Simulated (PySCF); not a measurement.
```xyz
17
charge -1, multiplicity 1
C    -1.5668    1.1220    0.1989
N    -0.9426   -0.0590   -0.3468
C    -1.4370   -1.2697    0.2631
C     0.4781    0.0174   -0.3478
C     1.3413    0.1000    0.7756
C     2.6077    0.1527    0.2901
O     2.5986    0.1085   -1.0706
C     1.2923    0.0243   -1.4739
S     0.9313   -0.0491   -3.1143
H    -2.6458    1.0694    0.0281
H    -1.3963    1.2505    1.2854
H    -1.1725    1.9953   -0.3185
H    -0.9497   -2.1214   -0.2088
H    -2.5151   -1.3439    0.0944
H    -1.2559   -1.3209    1.3542
H     1.0574    0.1167    1.8138
H     3.5681    0.2192    0.7670
```

Geometry: an end point of a reaction path computed with GFN2-xTB.

What structure does this define?

It has 17 atoms: 6 carbon, 8 hydrogen, 1 nitrogen, 1 oxygen and 1 sulfur (C₆H₈NOS⁻). As SMILES it reads `CN(C)c1ccoc1[S-]`. Independent rings (smallest set): 1 of 5 members, 1 of them aromatic. Coordination: 2 C tetrahedral; 1 N trigonal pyramidal; 4 C trigonal planar; 1 O bent.

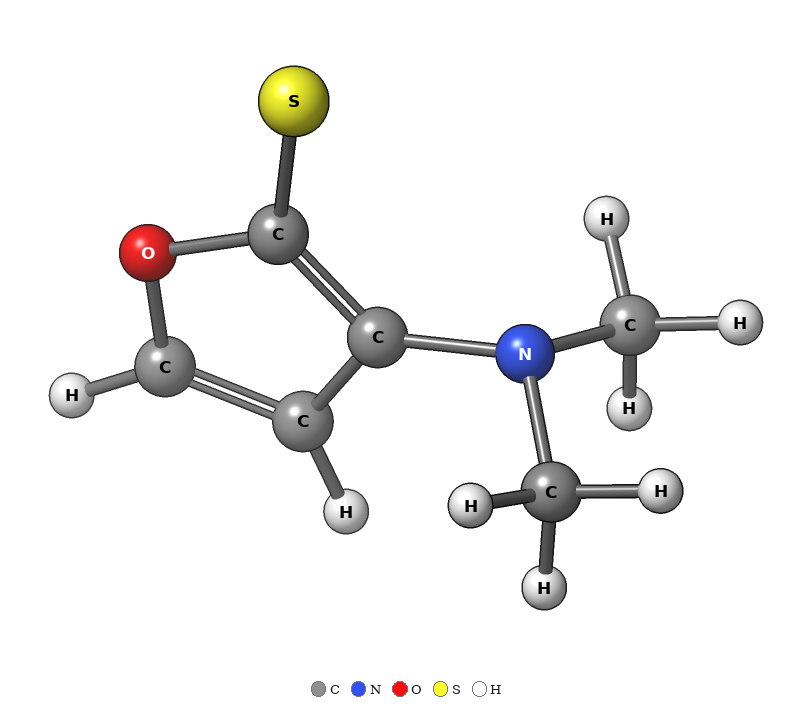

Time and hardware: the PBE0/pcSseg-1 NMR shielding run behind this (17 atoms in its input) took 25 s (wall time) on one thread of Arm Neoverse V2, with a peak memory of 0.91 GiB. The host was shared, so the time is rough.
